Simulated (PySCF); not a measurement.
# C₅H₇F: core binding energies at several levels of theory, part 3 of 4

PySCF 2.14.0. Atoms count from 0. Earlier steps stand in the parts before.

**7. X-ray photoelectron lines: HF, X2C**

Job settings and geometry (Å):

```
{"job": {"kind": "xps", "xc": "HF"}, "charge": 0, "multiplicity": 1}
C     -1.867649     0.000416     0.377116
C     -0.744477     0.313905    -0.598677
C      0.593377    -0.067221    -0.108453
C      1.365817    -0.566127     0.827097
C      2.036124    -0.066880    -0.375702
F      2.725540     1.126821    -0.316625
H     -1.723460     0.535090     1.328018
H     -2.844187     0.295769    -0.033565
H     -1.906805    -1.076335     0.602573
H     -0.716888     1.391763    -0.836242
H     -0.911334    -0.185748    -1.569761
H      1.479211    -1.006824     1.815313
H      2.524396    -0.710772    -1.122787
```

Level: delta-SCF UKS HF, pcX-2 on the ionised atom, pcseg-1 elsewhere, spin-free X2C.

What it wrote:

```text
ground state, core basis on atom 0 (C), 150 functions
  cycle   1  E = -292.76211347  |g| = 5.78e-01
  cycle   2  E = -292.84002431  |g| = 3.10e-01
  cycle   3  E = -292.85753800  |g| = 7.10e-02
  cycle   4  E = -292.85915340  |g| = 1.42e-02
  cycle   5  E = -292.85921829  |g| = 3.51e-03
  cycle   6  E = -292.85922473  |g| = 1.13e-03
  cycle   7  E = -292.85922534  |g| = 4.66e-04
  E(ground) = -292.85922534 Eh
hole in C 1s of atom 0
  cycle   1  E = -281.62300957  |g| = 1.49e+00
  cycle   2  E = -281.98762337  |g| = 7.40e-01
  cycle   3  E = -282.16603073  |g| = 9.94e-02
  cycle   4  E = -282.17024014  |g| = 2.12e-02
  cycle   5  E = -282.17081898  |g| = 1.39e-02
  cycle   6  E = -282.17118662  |g| = 7.39e-03
  cycle   7  E = -282.17131196  |g| = 2.48e-03
  cycle   8  E = -282.17132320  |g| = 9.53e-04
  cycle   9  E = -282.17132429  |g| = 3.01e-04
  E(ion) = -282.17132429 Eh   <S^2> = 0.7858   hole on atom = 1.000   binding energy = 290.833 eV
ground state, core basis on atom 1 (C), 150 functions
  cycle   1  E = -292.86113537  |g| = 2.66e-02
  cycle   2  E = -292.86121444  |g| = 4.85e-03
  cycle   3  E = -292.86121918  |g| = 2.53e-03
  cycle   4  E = -292.86122087  |g| = 4.81e-04
  E(ground) = -292.86122087 Eh
hole in C 1s of atom 1
  cycle   1  E = -281.60328500  |g| = 1.50e+00
  cycle   2  E = -281.93413335  |g| = 8.01e-01
  cycle   3  E = -282.14930220  |g| = 1.34e-01
  cycle   4  E = -282.15684822  |g| = 4.10e-02
  cycle   5  E = -282.15780970  |g| = 1.68e-02
  cycle   6  E = -282.15825928  |g| = 9.87e-03
  cycle   7  E = -282.15849003  |g| = 4.18e-03
  cycle   8  E = -282.15853510  |g| = 1.81e-03
  cycle   9  E = -282.15854585  |g| = 1.49e-03
  cycle  10  E = -282.15855364  |g| = 1.38e-03
  cycle  11  E = -282.15856797  |g| = 1.23e-03
  cycle  12  E = -282.15859260  |g| = 9.76e-04
  cycle  13  E = -282.15861769  |g| = 5.28e-04
  cycle  14  E = -282.15862363  |g| = 1.99e-04
  E(ion) = -282.15862363 Eh   <S^2> = 0.7964   hole on atom = 1.000   binding energy = 291.233 eV
ground state, core basis on atom 2 (C), 150 functions
  cycle   1  E = -292.86624218  |g| = 3.25e-02
  cycle   2  E = -292.86639612  |g| = 6.92e-03
  cycle   3  E = -292.86640795  |g| = 3.38e-03
  cycle   4  E = -292.86641069  |g| = 6.06e-04
  cycle   5  E = -292.86641085  |g| = 2.60e-04
  E(ground) = -292.86641085 Eh
hole in C 1s of atom 2
  cycle   1  E = -281.60241143  |g| = 1.51e+00
  cycle   2  E = -281.84800132  |g| = 9.70e-01
  cycle   3  E = -282.15814660  |g| = 1.67e-01
  cycle   4  E = -282.17075366  |g| = 4.51e-02
  cycle   5  E = -282.17236537  |g| = 2.40e-02
  cycle   6  E = -282.17388096  |g| = 1.87e-02
  cycle   7  E = -282.17557526  |g| = 1.49e-02
  cycle   8  E = -282.17707245  |g| = 1.12e-02
  cycle   9  E = -282.17822587  |g| = 5.02e-03
  cycle  10  E = -282.17838208  |g| = 2.14e-03
  cycle  11  E = -282.17839719  |g| = 9.33e-04
  cycle  12  E = -282.17839909  |g| = 4.50e-04
  E(ion) = -282.17839909 Eh   <S^2> = 1.0167   hole on atom = 1.000   binding energy = 290.836 eV
ground state, core basis on atom 3 (C), 150 functions
  cycle   1  E = -292.86435573  |g| = 3.00e-02
  cycle   2  E = -292.86446902  |g| = 9.91e-03
  cycle   3  E = -292.86448841  |g| = 4.66e-03
  cycle   4  E = -292.86449367  |g| = 3.51e-04
  E(ground) = -292.86449367 Eh
hole in C 1s of atom 3
  cycle   1  E = -281.61024044  |g| = 1.50e+00
  cycle   2  E = -281.90109101  |g| = 9.10e-01
  cycle   3  E = -282.17184086  |g| = 1.46e-01
  cycle   4  E = -282.18167985  |g| = 4.20e-02
  cycle   5  E = -282.18302469  |g| = 2.16e-02
  cycle   6  E = -282.18418811  |g| = 1.45e-02
  cycle   7  E = -282.18504310  |g| = 9.86e-03
  cycle   8  E = -282.18548966  |g| = 6.76e-03
  cycle   9  E = -282.18577051  |g| = 3.40e-03
  cycle  10  E = -282.18583629  |g| = 1.72e-03
  cycle  11  E = -282.18584873  |g| = 6.59e-04
  cycle  12  E = -282.18584992  |g| = 3.27e-04
  E(ion) = -282.18584992 Eh   <S^2> = 0.8811   hole on atom = 1.000   binding energy = 290.581 eV
ground state, core basis on atom 4 (C), 150 functions
  cycle   1  E = -292.86733939  |g| = 3.37e-02
  cycle   2  E = -292.86749931  |g| = 8.19e-03
  cycle   3  E = -292.86751391  |g| = 3.81e-03
  cycle   4  E = -292.86751743  |g| = 6.42e-04
  cycle   5  E = -292.86751762  |g| = 3.10e-04
  E(ground) = -292.86751762 Eh
hole in C 1s of atom 4
  cycle   1  E = -281.54319321  |g| = 1.49e+00
  cycle   2  E = -281.83739344  |g| = 8.84e-01
  cycle   3  E = -282.08457708  |g| = 1.51e-01
  cycle   4  E = -282.09393390  |g| = 3.89e-02
  cycle   5  E = -282.09493703  |g| = 1.97e-02
  cycle   6  E = -282.09555210  |g| = 1.24e-02
  cycle   7  E = -282.09590504  |g| = 6.81e-03
  cycle   8  E = -282.09603898  |g| = 2.92e-03
  cycle   9  E = -282.09606307  |g| = 1.18e-03
  cycle  10  E = -282.09606619  |g| = 6.53e-04
  cycle  11  E = -282.09606727  |g| = 3.27e-04
  E(ion) = -282.09606727 Eh   <S^2> = 0.7999   hole on atom = 1.000   binding energy = 293.106 eV
ground state, core basis on atom 5 (F), 150 functions
  cycle   1  E = -292.91459851  |g| = 3.94e-02
  cycle   2  E = -292.91470910  |g| = 9.39e-03
  cycle   3  E = -292.91472256  |g| = 5.09e-03
  cycle   4  E = -292.91472670  |g| = 7.75e-04
  cycle   5  E = -292.91472703  |g| = 2.26e-04
  E(ground) = -292.91472703 Eh
hole in F 1s of atom 5
  cycle   1  E = -266.63148993  |g| = 2.56e+00
  cycle   2  E = -267.28775229  |g| = 1.20e+00
  cycle   3  E = -267.52910739  |g| = 9.28e-02
  cycle   4  E = -267.53158569  |g| = 2.48e-02
  cycle   5  E = -267.53190627  |g| = 1.14e-02
  cycle   6  E = -267.53200563  |g| = 3.34e-03
  cycle   7  E = -267.53201606  |g| = 1.16e-03
  cycle   8  E = -267.53201751  |g| = 5.50e-04
  cycle   9  E = -267.53201802  |g| = 2.78e-04
  E(ion) = -267.53201802 Eh   <S^2> = 0.7624   hole on atom = 1.000   binding energy = 690.699 eV
```

Run time: 22 s. Hardware: 1 thread of Arm Neoverse V2, shared host; peak memory 0.57 GiB.

The holes in one table. −ε is the ground-state orbital energy:

| hole | stands for | environment | ΔSCF (eV) | −ε (eV) | ⟨S²⟩ |
| --- | --- | --- | --- | --- | --- |
| C1s on C0 | C0 | methyl carbon | 290.83 | 305.8 | 0.786 |
| C1s on C1 | C1 | allylic sp3 CH2 | 291.23 | 306.3 | 0.796 |
| C1s on C2 | C2 | fully substituted alkene carbon | 290.84 (doubtful) | 306.5 | 1.017 |
| C1s on C3 | C3 | alkene CH | 290.58 (doubtful) | 306.2 | 0.881 |
| C1s on C4 | C4 | three-membered-ring carbon bearing a halogen | 293.11 | 308.1 | 0.800 |
| F1s on F5 | F5 | fluorine on an sp3 carbon | 690.70 | 715.2 | 0.762 |

Doubtful: the ion did not converge, its hole moved, or its ⟨S²⟩ is well above 0.75.

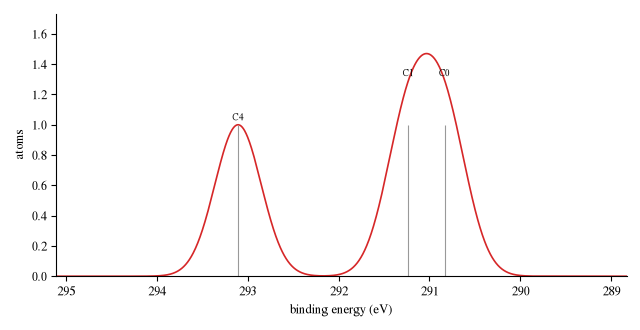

The C1s photoelectron lines, weighted by the number of atoms. Only 3 of the 5 C atoms are covered by sound results. Lines are broadened to a width of 0.60 eV (Gaussian).

**8. X-ray photoelectron lines: SCAN, X2C**

Settings changed since step 7:

```diff
@@ -1,2 +1,2 @@
-{"job": {"kind": "xps", "xc": "HF"}, "charge": 0, "multiplicity": 1}
+{"job": {"kind": "xps", "basis": "pcX-1"}, "charge": 0, "multiplicity": 1}
 C     -1.867649     0.000416     0.377116
```

Method: delta-SCF UKS SCAN, pcX-1 on the ionised atom, pcseg-1 elsewhere, spin-free X2C.

What it wrote:

```text
ground state, core basis on atom 0 (C), 129 functions
  cycle   1  E = -294.40544134  |g| = 5.55e-01
  cycle   2  E = -294.34969519  |g| = 8.01e-01
  cycle   3  E = -294.46968381  |g| = 1.13e-01
  cycle   4  E = -294.47203830  |g| = 3.72e-02
  cycle   5  E = -294.47231713  |g| = 1.27e-02
  cycle   6  E = -294.47235071  |g| = 6.21e-03
  cycle   7  E = -294.47236091  |g| = 1.80e-03
  cycle   8  E = -294.47236028  |g| = 4.91e-04
  E(ground) = -294.47861562 Eh
hole in C 1s of atom 0
  cycle   1  E = -283.22795878  |g| = 1.50e+00
  cycle   2  E = -282.55328072  |g| = 1.79e+00
  cycle   3  E = -283.71922998  |g| = 3.73e-01
  cycle   4  E = -283.74839095  |g| = 2.56e-01
  cycle   5  E = -283.77736575  |g| = 8.65e-02
  cycle   6  E = -283.78065835  |g| = 3.43e-02
  cycle   7  E = -283.78123110  |g| = 5.87e-03
  cycle   8  E = -283.78124660  |g| = 3.64e-03
  cycle   9  E = -283.78125373  |g| = 1.56e-03
  cycle  10  E = -283.78125560  |g| = 8.27e-04
  cycle  11  E = -283.78125665  |g| = 2.45e-04
  E(ion) = -283.78697448 Eh   <S^2> = 0.7675   hole on atom = 1.000   binding energy = 290.934 eV
ground state, core basis on atom 1 (C), 129 functions
  cycle   1  E = -294.47244506  |g| = 4.47e-02
  cycle   2  E = -294.47218582  |g| = 5.35e-02
  cycle   3  E = -294.47289266  |g| = 3.63e-03
  cycle   4  E = -294.47288676  |g| = 5.28e-03
  cycle   5  E = -294.47289401  |g| = 4.31e-04
  E(ground) = -294.47919314 Eh
hole in C 1s of atom 1
  cycle   1  E = -283.20475643  |g| = 1.51e+00
  cycle   2  E = -282.12720703  |g| = 2.05e+00
  cycle   3  E = -283.57922187  |g| = 6.04e-01
  cycle   4  E = -283.66692864  |g| = 4.39e-01
  cycle   5  E = -283.76370438  |g| = 7.33e-02
  cycle   6  E = -283.76572545  |g| = 3.00e-02
  cycle   7  E = -283.76614339  |g| = 6.95e-03
  cycle   8  E = -283.76616670  |g| = 4.83e-03
  cycle   9  E = -283.76618051  |g| = 1.98e-03
  cycle  10  E = -283.76618483  |g| = 1.40e-03
  cycle  11  E = -283.76618876  |g| = 8.19e-04
  cycle  12  E = -283.76619095  |g| = 6.58e-04
  cycle  13  E = -283.76619471  |g| = 5.35e-04
  cycle  14  E = -283.76619958  |g| = 2.73e-04
  E(ion) = -283.77205508 Eh   <S^2> = 0.7704   hole on atom = 1.000   binding energy = 291.356 eV
ground state, core basis on atom 2 (C), 129 functions
  cycle   1  E = -294.47303404  |g| = 4.38e-02
  cycle   2  E = -294.47248501  |g| = 6.35e-02
  cycle   3  E = -294.47339258  |g| = 1.43e-02
  cycle   4  E = -294.47343878  |g| = 5.28e-03
  cycle   5  E = -294.47344564  |g| = 8.98e-04
  cycle   6  E = -294.47344512  |g| = 3.25e-04
  E(ground) = -294.48014312 Eh
hole in C 1s of atom 2
  cycle   1  E = -283.20219958  |g| = 1.52e+00
  cycle   2  E = -282.04375951  |g| = 2.12e+00
  cycle   3  E = -283.61071212  |g| = 6.17e-01
  cycle   4  E = -283.72901886  |g| = 3.18e-01
  cycle   5  E = -283.77136047  |g| = 7.94e-02
  cycle   6  E = -283.77426187  |g| = 2.23e-02
  cycle   7  E = -283.77456830  |g| = 9.67e-03
  cycle   8  E = -283.77467316  |g| = 6.93e-03
  cycle   9  E = -283.77475163  |g| = 4.87e-03
  cycle  10  E = -283.77480535  |g| = 2.78e-03
  cycle  11  E = -283.77482204  |g| = 1.68e-03
  cycle  12  E = -283.77482872  |g| = 7.03e-04
  cycle  13  E = -283.77482947  |g| = 2.51e-04
  E(ion) = -283.78105170 Eh   <S^2> = 0.8176   hole on atom = 1.000   binding energy = 291.137 eV
ground state, core basis on atom 3 (C), 129 functions
  cycle   1  E = -294.47307659  |g| = 5.46e-02
  cycle   2  E = -294.47025085  |g| = 1.18e-01
  cycle   3  E = -294.47376205  |g| = 5.94e-03
  cycle   4  E = -294.47376738  |g| = 3.39e-03
  cycle   5  E = -294.47377057  |g| = 6.51e-04
  cycle   6  E = -294.47377083  |g| = 2.29e-04
  E(ground) = -294.48069777 Eh
hole in C 1s of atom 3
  cycle   1  E = -283.21366887  |g| = 1.51e+00
  cycle   2  E = -282.07850051  |g| = 2.05e+00
  cycle   3  E = -283.65613086  |g| = 5.44e-01
  cycle   4  E = -283.75182573  |g| = 3.17e-01
  cycle   5  E = -283.78350426  |g| = 1.08e-01
  cycle   6  E = -283.78786754  |g| = 2.82e-02
  cycle   7  E = -283.78825301  |g| = 7.51e-03
  cycle   8  E = -283.78828641  |g| = 5.17e-03
  cycle   9  E = -283.78830759  |g| = 1.72e-03
  cycle  10  E = -283.78831394  |g| = 1.03e-03
  cycle  11  E = -283.78831551  |g| = 4.40e-04
  E(ion) = -283.79455229 Eh   <S^2> = 0.7843   hole on atom = 1.000   binding energy = 290.785 eV
ground state, core basis on atom 4 (C), 129 functions
  cycle   1  E = -294.47279652  |g| = 4.32e-02
  cycle   2  E = -294.47185467  |g| = 7.34e-02
  cycle   3  E = -294.47315039  |g| = 1.19e-02
  cycle   4  E = -294.47317929  |g| = 6.20e-03
  cycle   5  E = -294.47319043  |g| = 7.85e-04
  cycle   6  E = -294.47318801  |g| = 2.81e-04
  E(ground) = -294.47839235 Eh
hole in C 1s of atom 4
  cycle   1  E = -283.15058524  |g| = 1.50e+00
  cycle   2  E = -280.99017471  |g| = 2.48e+00
  cycle   3  E = -283.53061531  |g| = 6.16e-01
  cycle   4  E = -283.63028818  |g| = 4.53e-01
  cycle   5  E = -283.70178482  |g| = 1.18e-01
  cycle   6  E = -283.70625842  |g| = 4.19e-02
  cycle   7  E = -283.70712390  |g| = 6.84e-03
  cycle   8  E = -283.70716032  |g| = 3.60e-03
  cycle   9  E = -283.70716894  |g| = 2.26e-03
  cycle  10  E = -283.70717288  |g| = 1.45e-03
  cycle  11  E = -283.70717420  |g| = 8.10e-04
  cycle  12  E = -283.70717441  |g| = 1.78e-04
  E(ion) = -283.71277344 Eh   <S^2> = 0.7736   hole on atom = 1.000   binding energy = 292.947 eV
ground state, core basis on atom 5 (F), 129 functions
  cycle   1  E = -294.46841827  |g| = 4.34e-02
  cycle   2  E = -294.46822591  |g| = 4.11e-02
  cycle   3  E = -294.46861470  |g| = 1.18e-02
  cycle   4  E = -294.46864390  |g| = 3.30e-03
  cycle   5  E = -294.46864663  |g| = 5.31e-04
  cycle   6  E = -294.46864703  |g| = 2.64e-04
  E(ground) = -294.47697049 Eh
hole in F 1s of atom 5
  cycle   1  E = -268.16492363  |g| = 2.57e+00
  cycle   2  E = -267.81860650  |g| = 2.24e+00
  cycle   3  E = -268.86761867  |g| = 6.05e-01
  cycle   4  E = -268.96362444  |g| = 3.96e-01
  cycle   5  E = -269.04272234  |g| = 3.92e-02
  cycle   6  E = -269.04321036  |g| = 1.99e-02
  cycle   7  E = -269.04338391  |g| = 8.32e-03
  cycle   8  E = -269.04341313  |g| = 3.13e-03
  cycle   9  E = -269.04341878  |g| = 8.40e-04
  cycle  10  E = -269.04341926  |g| = 2.69e-04
  E(ion) = -269.05745215 Eh   <S^2> = 0.7570   hole on atom = 1.000   binding energy = 691.700 eV
```

It took 29 s on 1 thread of Arm Neoverse V2, shared host; peak memory 0.57 GiB.

The holes in one table. −ε is the ground-state orbital energy:

| hole | stands for | environment | ΔSCF (eV) | −ε (eV) | ⟨S²⟩ |
| --- | --- | --- | --- | --- | --- |
| C1s on C0 | C0 | methyl carbon | 290.93 | 273.6 | 0.767 |
| C1s on C1 | C1 | allylic sp3 CH2 | 291.36 | 274.3 | 0.770 |
| C1s on C2 | C2 | fully substituted alkene carbon | 291.14 | 274.3 | 0.818 |
| C1s on C3 | C3 | alkene CH | 290.78 | 274.0 | 0.784 |
| C1s on C4 | C4 | three-membered-ring carbon bearing a halogen | 292.95 | 275.7 | 0.774 |
| F1s on F5 | F5 | fluorine on an sp3 carbon | 691.70 | 665.3 | 0.757 |

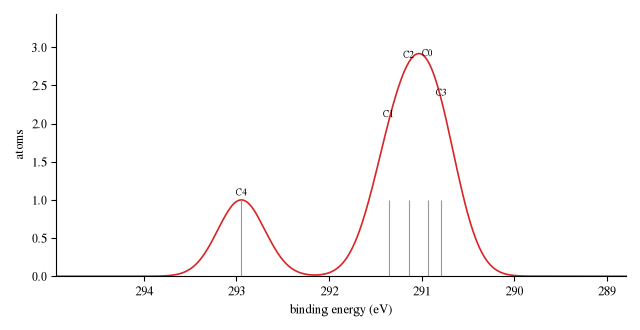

The C1s photoelectron lines, weighted by the number of atoms. Lines are broadened to a width of 0.60 eV (Gaussian).

(Continued in part 4 of 4.)
